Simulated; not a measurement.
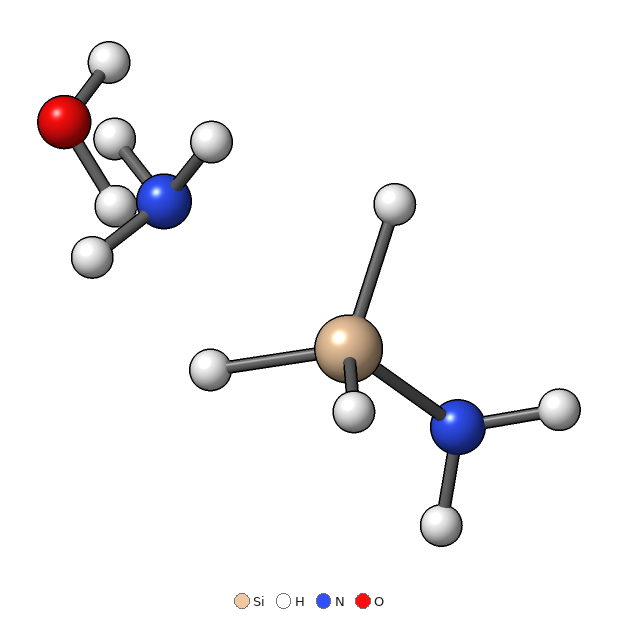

Harmonic vibrations computed with RKS PBE0-D4/def2-TZVP at a stationary point of the same level.

How many imaginary frequencies does it have?

A minimum: no imaginary frequency, and the lowest mode lies at 46 cm⁻¹.

List the wavenumbers.

36 modes: 46, 96, 104, 119, 130, 150, 171, 180, 210, 255, 298, 346, 439, 498, 703, 793, 822, 906, 943, 949, 955, 1090, 1585, 1631, 1659, 1684, 2189, 2200, 2238, 3475, 3586, 3602, 3633, 3677, 3794, 3927 cm⁻¹.

Time and hardware: the PBE0-D4/def2-TZVP vibrational analysis behind this (14 atoms in its input) needed 83 s on 8 threads of Arm Neoverse V1. The host was shared, and the program was a development build.
